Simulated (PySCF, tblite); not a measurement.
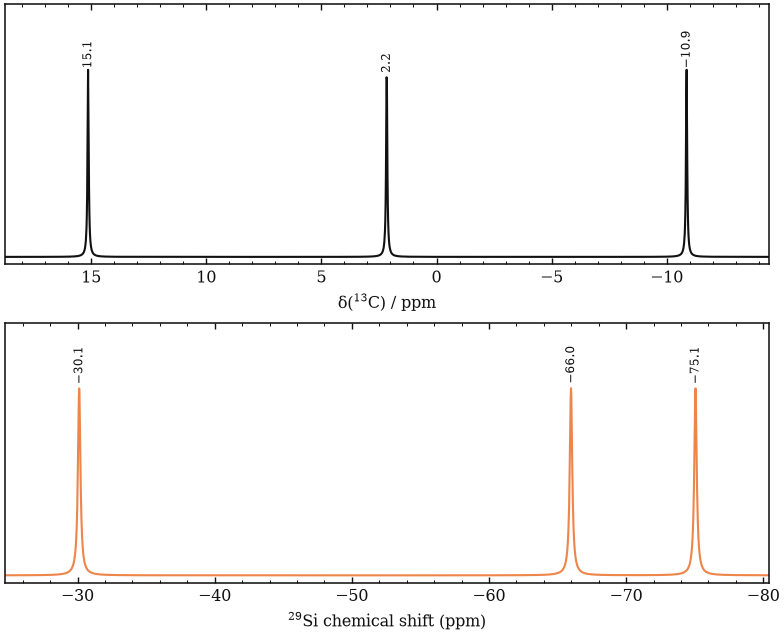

GIAO shifts, PBE0/pcSseg-1 in PySCF 2.14.0, at a GFN2-xTB geometry (a minimum by its frequencies), against TMS for ¹³C and TMS for ²⁹Si computed at the same level. Gas phase, fully decoupled, line heights follow the number of nuclei, widths are arbitrary (no quadrupolar broadening); values of one conformer, averaged over methyl-type rotors and exact or near symmetry; other conformers aren't averaged in.

### Which molecule was computed?
A. C₃H₁₄Si₃, SMILES C[C@H]([SiH3])[SiH2]C[SiH3]
B. C₄H₁₀F₂GeSi, SMILES FC(F)[C@H]1[SiH2]C[CH2][GeH2]1, singlet
C. C₄H₁₀F₂GeSi, SMILES F[SiH](F)[C@@H]1C[CH2][GeH2][CH2]1, singlet
D. C₆H₁₂BFSi, SMILES F[C@@H]1C[Si@@H]1BC1CCC1

A. Its ¹³C signals: 15.1 (1 C), 2.2 (1 C), −10.9 (1 C) ppm. Its ²⁹Si signals: −30.1 (1 Si), −66.0 (1 Si), −75.1 (1 Si) ppm.

Caveats: the tight-binding geometry is rougher than a DFT one and adds to the error.
